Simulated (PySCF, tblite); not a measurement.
# COP−: protonation, part 2 of 3

tblite 0.8.0 and PySCF 2.14.0. Atoms count from 0. Earlier steps stand in the parts before.

### Step 12. Geometry optimisation with GFN2-xTB

This step treats CHOP, `OC#P`.

What the job is given:

```
{"job": {"kind": "relax", "xc": "GFN2-xTB", "basis": "xTB"}, "charge": 0, "multiplicity": 1}
O     -1.315700     0.139900    -0.017300
C     -0.146300     0.115100    -0.030500
P      1.506800     0.045200     0.002000
H     -1.709200    -0.589700     0.493300
```

Output:

```text
step      E/eV     max force
  0    -248.47205   13.843
  1    -247.23137   25.799
  2    -249.07786    2.973
  3    -249.21500    1.726
  4    -249.24247    0.717
  5    -249.24518    0.118
  6    -249.24570    0.124
  7    -249.25067    0.279
  8    -249.25176    0.158
  9    -249.25203    0.033
 10    -249.25205    0.022
 11    -249.25207    0.037
 12    -249.25209    0.038
 13    -249.25211    0.019
 14    -249.25211    0.005
```

Relaxation path: (the energy doesn't fall at every step)

| step | energy from step 0 (eV) | largest force (eV/Å) |
| --- | --- | --- |
| 0 | 0.0000 | 13.8434 |
| 1 | 1.2407 | 25.7986 |
| 2 | -0.6058 | 2.9729 |
| 3 | -0.7430 | 1.7260 |
| 4 | -0.7704 | 0.7167 |
| 5 | -0.7731 | 0.1176 |
| 6 | -0.7737 | 0.1244 |
| 7 | -0.7786 | 0.2789 |
| 8 | -0.7797 | 0.1583 |
| 9 | -0.7800 | 0.0326 |
| 10 | -0.7800 | 0.0219 |
| 11 | -0.7800 | 0.0366 |
| 12 | -0.7800 | 0.0384 |
| 13 | -0.7801 | 0.0193 |
| 14 | -0.7801 | 0.0052 |

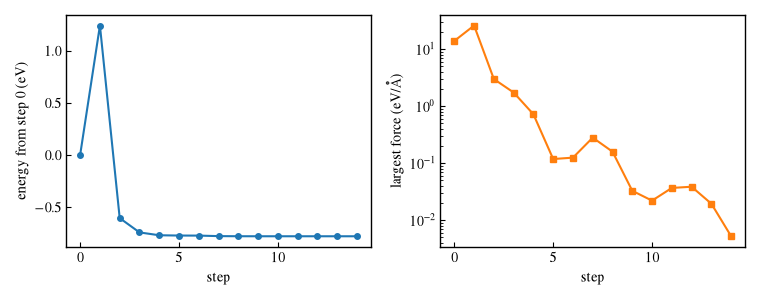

Energy and force, step by step.

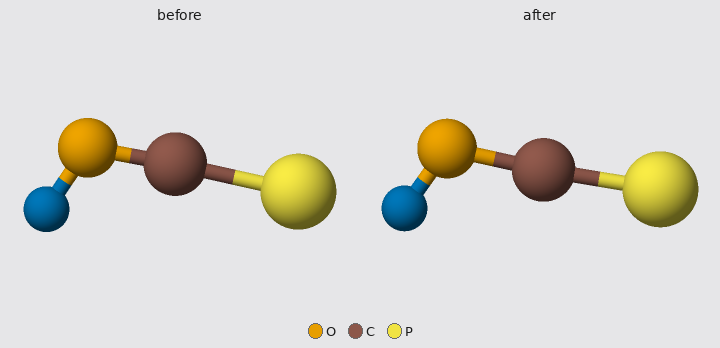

The geometry before (left) and after (right).

Close pairs (by a distance rule), those that changed most:

| bond | before (Å) | after (Å) | change (Å) |
| --- | --- | --- | --- |
| O0–C1 | 1.170 | 1.297 | +0.127 |
| C1–P2 | 1.655 | 1.553 | -0.102 |
| O0–H3 | 0.974 | 0.967 | -0.007 |

The next job starts from the end point, and lists it.

### Step 13. Harmonic vibrations with GFN2-xTB

What the job is given:

```
{"job": {"kind": "ir", "xc": "GFN2-xTB", "basis": "xTB"}, "charge": 0, "multiplicity": 1}
O     -1.348340     0.133980    -0.016778
C     -0.052612     0.077898     0.001626
P      1.500432     0.077356    -0.024122
H     -1.763851    -0.578740     0.486748
```

Output:

```text
mode    cm-1     km/mol
  1     283.8     11.96
  2     317.3      2.92
  3     867.6    105.41
  4    1108.9    254.31
  5    1817.1    440.66
  6    3428.9     30.26
ZPE 46.796  H(298)-E 59.143  G(298)-E -17.676 kJ/mol  S 257.65 J/(mol K)
```

Which atoms move in the most intense modes:

| cm⁻¹ | km/mol | atoms |
| --- | --- | --- |
| 284 | 12.0 | C1 73 %, O0 11 % |
| 317 | 2.9 | C1 78 %, O0 14 % |
| 868 | 105.4 | O0 60 %, P2 37 % |
| 1109 | 254.3 | H3 83 %, O0 11 % |
| 1817 | 440.7 | C1 80 %, P2 11 % |
| 3429 | 30.3 | H3 94 % |

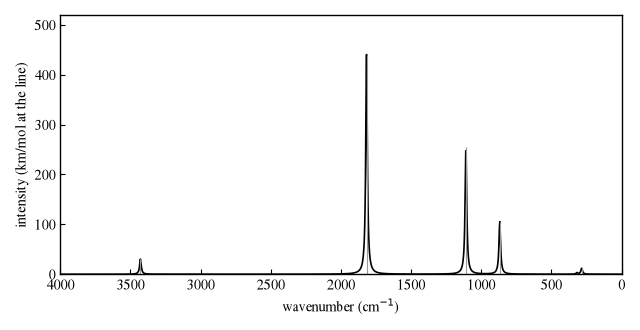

The infrared spectrum from these modes, unscaled. Lines are broadened to a width of 14 cm⁻¹ (Lorentzian).

### Step 14. Relaxing the molecule at PBE0-D3(BJ)/ma-def2-SVP

This step treats CHOP, `OC#P`.

What the job is given:

```
{"job": {"xc": "PBE0", "basis": "ma-def2-SVP", "d3": "d3bj", "grid": 1, "kind": "geom"}, "charge": 0, "multiplicity": 1}
O     -1.348340     0.133980    -0.016778
C     -0.052612     0.077898     0.001626
P      1.500432     0.077356    -0.024122
H     -1.763851    -0.578740     0.486748
```

Output:

```text
step   0  E = -454.78014550  max force = 0.009086
step   1  E = -454.77556272  max force = 0.019118
step   2  E = -454.77892663  max force = 0.010770
step   3  E = -454.78020847  max force = 0.001521
step   4  E = -454.78023272  max force = 0.000579
step   5  E = -454.78023470  max force = 0.000206
optimisation converged
```

Wall time 3.7 s (1 thread of Arm Neoverse V2, shared host).

Along the way: (the energy doesn't fall at every step)

| step | energy from step 0 (eV) | largest force component (eV/Å) |
| --- | --- | --- |
| 0 | 0.0000 | 0.4672 |
| 1 | 0.1247 | 0.9831 |
| 2 | 0.0332 | 0.5538 |
| 3 | -0.0017 | 0.0782 |
| 4 | -0.0024 | 0.0298 |
| 5 | -0.0024 | 0.0106 |

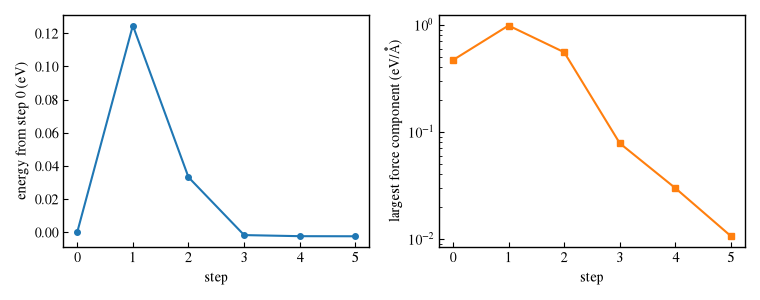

Energy and force, step by step.

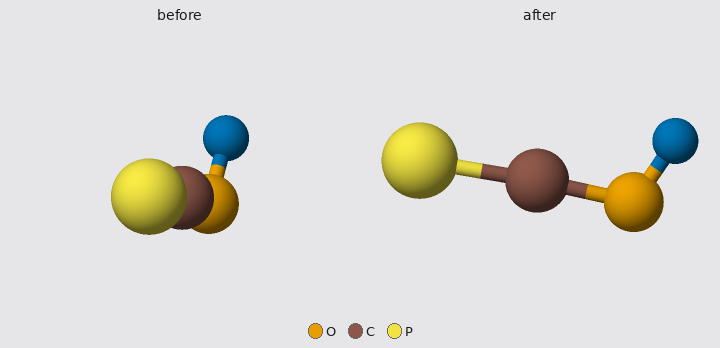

The geometry before (left) and after (right).

Close pairs (by a distance rule), those that changed most:

| bond | before (Å) | after (Å) | change (Å) |
| --- | --- | --- | --- |
| O0–C1 | 1.297 | 1.292 | -0.005 |
| C1–P2 | 1.553 | 1.556 | +0.002 |
| O0–H3 | 0.967 | 0.968 | +0.002 |

The end geometry stands in the next job.

| at the end point | value |
| --- | --- |
| rotational constants (GHz, main isotopes) | 685.6, 5.415, 5.372 |
| dipole moment (D) | 2.37 |

### Step 15. Harmonic vibrations (CHOP, OC#P): PBE0-D3(BJ)/ma-def2-SVP

What the job is given:

```
{"job": {"xc": "PBE0", "basis": "ma-def2-SVP", "d3": "d3bj", "grid": 2, "kind": "hessian"}, "charge": 0, "multiplicity": 1}
O     -0.665411     0.674170     0.673614
C     -0.334804    -0.134578    -0.278036
P      0.053732    -1.049236    -1.474814
H     -0.717170     0.220299     1.527409
```

Output:

```text
coarse grid: 4416 points
cycle   1  E = -454.6908651016  dE =  4.102e-01  |g| = 4.005e-01  |ddm| = 2.401e+00
cycle   2  E = -454.6769069978  dE =  1.396e-02  |g| = 4.995e-01  |ddm| = 6.993e-01
cycle   3  E = -454.7212228891  dE = -4.432e-02  |g| = 7.983e-02  |ddm| = 3.737e-01
cycle   4  E = -454.7226138719  dE = -1.391e-03  |g| = 1.867e-02  |ddm| = 8.038e-02
cycle   5  E = -454.7226148906  dE = -1.019e-06  |g| = 1.824e-02  |ddm| = 3.196e-02
cycle   6  E = -454.7227154186  dE = -1.005e-04  |g| = 1.878e-03  |ddm| = 1.994e-02
cycle   7  E = -454.7227165875  dE = -1.169e-06  |g| = 2.055e-04  |ddm| = 3.240e-03
final grid: 39720 points
cycle   8  E = -454.7802106840  dE = -3.429e-06  |g| = 6.281e-03  |ddm| = 2.713e-02
cycle   9  E = -454.7801773231  dE =  3.336e-05  |g| = 1.252e-02  |ddm| = 1.515e-02
cycle  10  E = -454.7802176181  dE = -4.030e-05  |g| = 2.800e-03  |ddm| = 1.240e-02
cycle  11  E = -454.7802197343  dE = -2.116e-06  |g| = 1.806e-04  |ddm| = 2.461e-03
cycle  12  E = -454.7802197427  dE = -8.387e-09  |g| = 2.820e-05  |ddm| = 2.773e-04
cycle  13  E = -454.7802197430  dE = -2.771e-10  |g| = 8.648e-06  |ddm| = 5.368e-05
cycle  14  E = -454.7802197430  dE = -3.001e-11  |g| = 9.217e-07  |ddm| = 1.474e-05
converged SCF energy = -454.7802197430

mode    cm-1
  1     380.2
  2     430.4
  3     853.9
  4    1152.9
  5    1761.4
  6    3803.6
ZPE 50.138  H(298)-E 61.881  G(298)-E -13.787 kJ/mol  S 253.79 J/(mol K)
```

Run time: 12 s. Hardware: 1 thread of Arm Neoverse V2, shared host; peak memory 0.82 GiB.

Zero-point energy 50.14 kJ/mol (xTB gave 46.80).

### Step 16. Single point (CHOP, OC#P): M06-2X/ma-def2-TZVP

Geometry: PBE0-D3(BJ)/ma-def2-SVP.

What the job is given:

```
{"job": {"kind": "sp", "xc": "M06-2X", "basis": "ma-def2-TZVP", "grid": 3}, "charge": 0, "multiplicity": 1}
O     -0.665411     0.674170     0.673614
C     -0.334804    -0.134578    -0.278036
P      0.053732    -1.049236    -1.474814
H     -0.717170     0.220299     1.527409
```

Output:

```text
coarse grid: 19248 points
cycle   1  E = -455.1788364512  dE =  4.522e-01  |g| = 4.251e-01  |ddm| = 1.680e+00
cycle   2  E = -455.1699030250  dE =  8.933e-03  |g| = 4.780e-01  |ddm| = 5.440e-01
cycle   3  E = -455.2127218786  dE = -4.282e-02  |g| = 1.186e-01  |ddm| = 3.070e-01
cycle   4  E = -455.2157844658  dE = -3.063e-03  |g| = 5.731e-02  |ddm| = 1.030e-01
cycle   5  E = -455.2165949167  dE = -8.105e-04  |g| = 9.227e-03  |ddm| = 4.411e-02
cycle   6  E = -455.2166184807  dE = -2.356e-05  |g| = 2.290e-03  |ddm| = 1.533e-02
cycle   7  E = -455.2166205351  dE = -2.054e-06  |g| = 6.084e-04  |ddm| = 3.566e-03
final grid: 57192 points
cycle   8  E = -455.2164927018  dE = -4.679e-06  |g| = 1.148e-03  |ddm| = 1.179e-02
cycle   9  E = -455.2164928089  dE = -1.071e-07  |g| = 9.387e-04  |ddm| = 1.262e-03
cycle  10  E = -455.2164929415  dE = -1.326e-07  |g| = 4.300e-04  |ddm| = 7.900e-04
cycle  11  E = -455.2164929909  dE = -4.938e-08  |g| = 2.078e-04  |ddm| = 3.802e-04
cycle  12  E = -455.2164930030  dE = -1.217e-08  |g| = 6.408e-05  |ddm| = 1.752e-04
cycle  13  E = -455.2164930047  dE = -1.721e-09  |g| = 1.110e-05  |ddm| = 8.634e-05
converged SCF energy = -455.2164930047
```

Wall time 3.2 s (1 thread of Arm Neoverse V2, shared host).

### Step 17. Protonation: M06-2X/ma-def2-TZVP

This step combines the energies above: geometries from PBE0-D3(BJ)/ma-def2-SVP, zero-point and thermal terms from PBE0-D3(BJ)/ma-def2-SVP.

What the job is given:

```
{"job": {"kind": "pa", "geom": {"xc": "PBE0", "basis": "ma-def2-SVP", "d3": "d3bj", "grid": 1}, "hess": 1, "level": {"xc": "M06-2X", "basis": "ma-def2-TZVP", "grid": 3}}, "charge": -1, "multiplicity": 1}
O     -1.331902     0.145999    -0.012041
C     -0.135620     0.106484    -0.007455
P      1.489369     0.052817    -0.001218
```

Output (the driver's rows laid out field by field):

```text
protonation site by site, M06-2X/ma-def2-TZVP // PBE0-D3(BJ)/ma-def2-SVP

row 1
  formula                 CHOP
  charge                  0
  multiplicity            1
  smiles                  O=C=P
  kept                    yes
  pieces                  1
  point_group             Cs
  atom                    2
  element                 P
  electronic              1392.45
  enthalpy                1377.54
  free_energy             1352.74
  share_gas               1.0

row 2
  formula                 CHOP
  charge                  0
  multiplicity            1
  smiles                  OC#P
  kept                    yes
  pieces                  1
  point_group             Cs
  atom                    0
  element                 O
  electronic              1312.06
  enthalpy                1288.83
  free_energy             1262.72
  share_gas               1.695e-16
```

Run time: 53 s. Hardware: 1 thread of Arm Neoverse V2, shared host.

Energy given off on adding a proton (kJ/mol, gas phase, 298 K for the thermal columns):

| site | product | electronic | enthalpy | free energy |
| --- | --- | --- | --- | --- |
| P2 | O=C=P | 1392.5 | 1377.5 | 1352.7 |
| O0 | OC#P | 1312.1 | 1288.8 | 1262.7 |

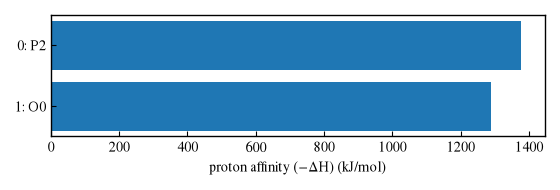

Energy given off on adding a proton, as enthalpies.

### Step 18. Single point (COP−): wavefunction

Geometry: PBE0-D3(BJ)/ma-def2-SVP.

What the job is given:

```
{"job": {"kind": "sp", "xc": "CCSD(T)", "basis": "ma-def2-TZVP", "grid": 2}, "charge": -1, "multiplicity": 1}
O     -1.331902     0.145999    -0.012041
C     -0.135620     0.106484    -0.007455
P      1.489369     0.052817    -0.001218
```

With the program's defaults for keys left out, this is: wavefunction single point, frozen core, gas phase.

Output:

```text
final grid: 34344 points
cycle   1  E = -453.4659481455  dE =  2.965e-01  |g| = 5.591e-01  |ddm| = 1.550e+00
cycle   2  E = -453.5016297742  dE = -3.568e-02  |g| = 4.359e-01  |ddm| = 6.050e-01
cycle   3  E = -453.5349165178  dE = -3.329e-02  |g| = 4.747e-02  |ddm| = 2.117e-01
cycle   4  E = -453.5357227938  dE = -8.063e-04  |g| = 1.650e-02  |ddm| = 6.799e-02
cycle   5  E = -453.5358119622  dE = -8.917e-05  |g| = 6.446e-03  |ddm| = 2.252e-02
cycle   6  E = -453.5358263769  dE = -1.441e-05  |g| = 1.996e-03  |ddm| = 7.445e-03
cycle   7  E = -453.5358283482  dE = -1.971e-06  |g| = 4.813e-04  |ddm| = 3.521e-03
cycle   8  E = -453.5358286340  dE = -2.858e-07  |g| = 1.932e-04  |ddm| = 1.805e-03
cycle   9  E = -453.5358286644  dE = -3.047e-08  |g| = 3.378e-05  |ddm| = 7.909e-04
cycle  10  E = -453.5358286656  dE = -1.129e-09  |g| = 8.145e-06  |ddm| = 2.077e-04
converged SCF energy = -453.5358286656
E(HF, exact integrals) = -453.5359402101
E(MP2) = -454.0731445700
E(CCSD) = -454.0720765787
E(CCSD(T)) = -454.1051050294
T1 diagnostic = 0.0209
```

Run time: 40 s. Hardware: 1 thread of Arm Neoverse V2, shared host; peak memory 0.94 GiB.

### Step 19. Single point (CHOP, O=C=P): wavefunction

Geometry: PBE0-D3(BJ)/ma-def2-SVP.

What the job is given:

```
{"job": {"kind": "sp", "xc": "CCSD(T)", "basis": "ma-def2-TZVP", "grid": 2}, "charge": 0, "multiplicity": 1}
O     -1.547109    -0.366917    -0.067428
C     -0.435726    -0.061815    -0.035947
P      1.218860     0.250910    -0.013605
H      0.881987     1.624686     0.207319
```

Method: wavefunction single point, frozen core, gas phase.

Output:

```text
final grid: 39720 points
cycle   1  E = -453.9820026714  dE =  4.428e-01  |g| = 6.230e-01  |ddm| = 1.626e+00
cycle   2  E = -454.0228698422  dE = -4.087e-02  |g| = 5.402e-01  |ddm| = 5.879e-01
cycle   3  E = -454.0762694634  dE = -5.340e-02  |g| = 5.700e-02  |ddm| = 2.590e-01
cycle   4  E = -454.0775561155  dE = -1.287e-03  |g| = 2.534e-02  |ddm| = 6.214e-02
cycle   5  E = -454.0778671003  dE = -3.110e-04  |g| = 8.242e-03  |ddm| = 3.150e-02
cycle   6  E = -454.0779278920  dE = -6.079e-05  |g| = 3.738e-03  |ddm| = 1.415e-02
cycle   7  E = -454.0779472214  dE = -1.933e-05  |g| = 1.641e-03  |ddm| = 9.641e-03
cycle   8  E = -454.0779511035  dE = -3.882e-06  |g| = 5.705e-04  |ddm| = 5.143e-03
cycle   9  E = -454.0779515469  dE = -4.434e-07  |g| = 1.364e-04  |ddm| = 2.082e-03
cycle  10  E = -454.0779515668  dE = -1.984e-08  |g| = 2.850e-05  |ddm| = 4.507e-04
cycle  11  E = -454.0779515673  dE = -5.693e-10  |g| = 6.003e-06  |ddm| = 8.634e-05
converged SCF energy = -454.0779515673
E(HF, exact integrals) = -454.0780529142
E(MP2) = -454.5964501804
E(CCSD) = -454.6082855774
E(CCSD(T)) = -454.6374974275
T1 diagnostic = 0.0200
```

Wall time 40 s (1 thread of Arm Neoverse V2, shared host); peak memory 1.1 GiB.

### Step 20. Single point (CHOP, OC#P): wavefunction

Geometry: PBE0-D3(BJ)/ma-def2-SVP.

What the job is given:

```
{"job": {"kind": "sp", "xc": "CCSD(T)", "basis": "ma-def2-TZVP", "grid": 2}, "charge": 0, "multiplicity": 1}
O     -0.665411     0.674170     0.673614
C     -0.334804    -0.134578    -0.278036
P      0.053732    -1.049236    -1.474814
H     -0.717170     0.220299     1.527409
```

Method: wavefunction single point, frozen core, gas phase.

Output:

```text
final grid: 39720 points
cycle   1  E = -453.9736285094  dE =  4.946e-01  |g| = 4.770e-01  |ddm| = 1.629e+00
cycle   2  E = -454.0043262713  dE = -3.070e-02  |g| = 3.747e-01  |ddm| = 5.119e-01
cycle   3  E = -454.0379767587  dE = -3.365e-02  |g| = 6.203e-02  |ddm| = 2.697e-01
cycle   4  E = -454.0395162691  dE = -1.540e-03  |g| = 2.721e-02  |ddm| = 7.900e-02
cycle   5  E = -454.0397984822  dE = -2.822e-04  |g| = 9.198e-03  |ddm| = 4.055e-02
cycle   6  E = -454.0398618833  dE = -6.340e-05  |g| = 4.148e-03  |ddm| = 1.826e-02
cycle   7  E = -454.0398878125  dE = -2.593e-05  |g| = 1.959e-03  |ddm| = 1.203e-02
cycle   8  E = -454.0398974876  dE = -9.675e-06  |g| = 1.022e-03  |ddm| = 6.512e-03
cycle   9  E = -454.0399006556  dE = -3.168e-06  |g| = 4.321e-04  |ddm| = 4.389e-03
cycle  10  E = -454.0399011325  dE = -4.769e-07  |g| = 8.884e-05  |ddm| = 2.272e-03
cycle  11  E = -454.0399011406  dE = -8.102e-09  |g| = 1.626e-05  |ddm| = 3.096e-04
converged SCF energy = -454.0399011406
E(HF, exact integrals) = -454.0399924555
E(MP2) = -454.5692980666
E(CCSD) = -454.5774154721
E(CCSD(T)) = -454.6068693898
T1 diagnostic = 0.0169
```

It took 38 s on 1 thread of Arm Neoverse V2, shared host; peak memory 1.1 GiB.

### Step 21. Protonation: CCSD(T)/ma-def2-TZVP

This step combines the energies above: geometries from PBE0-D3(BJ)/ma-def2-SVP, zero-point and thermal terms from PBE0-D3(BJ)/ma-def2-SVP.

What the job is given:

```
{"job": {"kind": "pa", "geom": {"xc": "PBE0", "basis": "ma-def2-SVP", "d3": "d3bj", "grid": 1}, "hess": 1, "level": {"xc": "CCSD(T)", "basis": "ma-def2-TZVP"}}, "charge": -1, "multiplicity": 1}
O     -1.331902     0.145999    -0.012041
C     -0.135620     0.106484    -0.007455
P      1.489369     0.052817    -0.001218
```

Output (the driver's rows laid out field by field):

```text
protonation site by site, CCSD(T)/ma-def2-TZVP // PBE0-D3(BJ)/ma-def2-SVP

row 1
  formula                 CHOP
  charge                  0
  multiplicity            1
  smiles                  O=C=P
  kept                    yes
  pieces                  1
  point_group             Cs
  atom                    2
  element                 P
  electronic              1397.8
  enthalpy                1382.89
  free_energy             1358.09
  share_gas               1.0

row 2
  formula                 CHOP
  charge                  0
  multiplicity            1
  smiles                  OC#P
  kept                    yes
  pieces                  1
  point_group             Cs
  atom                    0
  element                 O
  electronic              1317.38
  enthalpy                1294.15
  free_energy             1268.04
  share_gas               1.675e-16
```

Run time: 2 min. Hardware: 1 thread of Arm Neoverse V2, shared host; peak memory 1.1 GiB.

Energy given off on adding a proton (kJ/mol, gas phase, 298 K for the thermal columns):

| site | product | electronic | enthalpy | free energy |
| --- | --- | --- | --- | --- |
| P2 | O=C=P | 1397.8 | 1382.9 | 1358.1 |
| O0 | OC#P | 1317.4 | 1294.2 | 1268.0 |

### Step 22. Single point (COP−): wavefunction

Geometry: PBE0-D3(BJ)/ma-def2-SVP.

What the job is given:

```
{"job": {"kind": "sp", "xc": "MP2", "basis": "ma-def2-TZVP", "grid": 2}, "charge": -1, "multiplicity": 1}
O     -1.331902     0.145999    -0.012041
C     -0.135620     0.106484    -0.007455
P      1.489369     0.052817    -0.001218
```

With the program's defaults for keys left out, this is: wavefunction single point, frozen core, gas phase.

Output:

```text
final grid: 34344 points
cycle   1  E = -453.4659481455  dE =  2.965e-01  |g| = 5.591e-01  |ddm| = 1.550e+00
cycle   2  E = -453.5016297742  dE = -3.568e-02  |g| = 4.359e-01  |ddm| = 6.050e-01
cycle   3  E = -453.5349165178  dE = -3.329e-02  |g| = 4.747e-02  |ddm| = 2.117e-01
cycle   4  E = -453.5357227938  dE = -8.063e-04  |g| = 1.650e-02  |ddm| = 6.799e-02
cycle   5  E = -453.5358119622  dE = -8.917e-05  |g| = 6.446e-03  |ddm| = 2.252e-02
cycle   6  E = -453.5358263769  dE = -1.441e-05  |g| = 1.996e-03  |ddm| = 7.445e-03
cycle   7  E = -453.5358283482  dE = -1.971e-06  |g| = 4.813e-04  |ddm| = 3.521e-03
cycle   8  E = -453.5358286340  dE = -2.858e-07  |g| = 1.932e-04  |ddm| = 1.805e-03
cycle   9  E = -453.5358286644  dE = -3.047e-08  |g| = 3.378e-05  |ddm| = 7.909e-04
cycle  10  E = -453.5358286656  dE = -1.129e-09  |g| = 8.145e-06  |ddm| = 2.077e-04
converged SCF energy = -453.5358286656
E(HF, exact integrals) = -453.5359402101
E(MP2) = -454.0731444534
```

Run time: 1.8 s. Hardware: 1 thread of Arm Neoverse V2, shared host.

### Step 23. Single point (CHOP, O=C=P): wavefunction

Geometry: PBE0-D3(BJ)/ma-def2-SVP.

What the job is given:

```
{"job": {"kind": "sp", "xc": "MP2", "basis": "ma-def2-TZVP", "grid": 2}, "charge": 0, "multiplicity": 1}
O     -1.547109    -0.366917    -0.067428
C     -0.435726    -0.061815    -0.035947
P      1.218860     0.250910    -0.013605
H      0.881987     1.624686     0.207319
```

Level: wavefunction single point, frozen core, gas phase.

Output:

```text
final grid: 39720 points
cycle   1  E = -453.9820026714  dE =  4.428e-01  |g| = 6.230e-01  |ddm| = 1.626e+00
cycle   2  E = -454.0228698422  dE = -4.087e-02  |g| = 5.402e-01  |ddm| = 5.879e-01
cycle   3  E = -454.0762694634  dE = -5.340e-02  |g| = 5.700e-02  |ddm| = 2.590e-01
cycle   4  E = -454.0775561155  dE = -1.287e-03  |g| = 2.534e-02  |ddm| = 6.214e-02
cycle   5  E = -454.0778671003  dE = -3.110e-04  |g| = 8.242e-03  |ddm| = 3.150e-02
cycle   6  E = -454.0779278920  dE = -6.079e-05  |g| = 3.738e-03  |ddm| = 1.415e-02
cycle   7  E = -454.0779472214  dE = -1.933e-05  |g| = 1.641e-03  |ddm| = 9.641e-03
cycle   8  E = -454.0779511035  dE = -3.882e-06  |g| = 5.705e-04  |ddm| = 5.143e-03
cycle   9  E = -454.0779515469  dE = -4.434e-07  |g| = 1.364e-04  |ddm| = 2.082e-03
cycle  10  E = -454.0779515668  dE = -1.984e-08  |g| = 2.850e-05  |ddm| = 4.507e-04
cycle  11  E = -454.0779515673  dE = -5.693e-10  |g| = 6.003e-06  |ddm| = 8.634e-05
converged SCF energy = -454.0779515673
E(HF, exact integrals) = -454.0780529142
E(MP2) = -454.5964504002
```

It took 2.2 s on 1 thread of Arm Neoverse V2, shared host; peak memory 0.51 GiB.

### Step 24. Single point (CHOP, OC#P): wavefunction

Geometry: PBE0-D3(BJ)/ma-def2-SVP.

What the job is given:

```
{"job": {"kind": "sp", "xc": "MP2", "basis": "ma-def2-TZVP", "grid": 2}, "charge": 0, "multiplicity": 1}
O     -0.665411     0.674170     0.673614
C     -0.334804    -0.134578    -0.278036
P      0.053732    -1.049236    -1.474814
H     -0.717170     0.220299     1.527409
```

Method: wavefunction single point, frozen core, gas phase.

Output:

```text
final grid: 39720 points
cycle   1  E = -453.9736285094  dE =  4.946e-01  |g| = 4.770e-01  |ddm| = 1.629e+00
cycle   2  E = -454.0043262713  dE = -3.070e-02  |g| = 3.747e-01  |ddm| = 5.119e-01
cycle   3  E = -454.0379767587  dE = -3.365e-02  |g| = 6.203e-02  |ddm| = 2.697e-01
cycle   4  E = -454.0395162691  dE = -1.540e-03  |g| = 2.721e-02  |ddm| = 7.900e-02
cycle   5  E = -454.0397984822  dE = -2.822e-04  |g| = 9.198e-03  |ddm| = 4.055e-02
cycle   6  E = -454.0398618833  dE = -6.340e-05  |g| = 4.148e-03  |ddm| = 1.826e-02
cycle   7  E = -454.0398878125  dE = -2.593e-05  |g| = 1.959e-03  |ddm| = 1.203e-02
cycle   8  E = -454.0398974876  dE = -9.675e-06  |g| = 1.022e-03  |ddm| = 6.512e-03
cycle   9  E = -454.0399006556  dE = -3.168e-06  |g| = 4.321e-04  |ddm| = 4.389e-03
cycle  10  E = -454.0399011325  dE = -4.769e-07  |g| = 8.884e-05  |ddm| = 2.272e-03
cycle  11  E = -454.0399011406  dE = -8.102e-09  |g| = 1.626e-05  |ddm| = 3.096e-04
converged SCF energy = -454.0399011406
E(HF, exact integrals) = -454.0399924555
E(MP2) = -454.5692992590
```

It took 2.1 s on 1 thread of Arm Neoverse V2, shared host; peak memory 0.51 GiB.

[end of part 2 of 3]
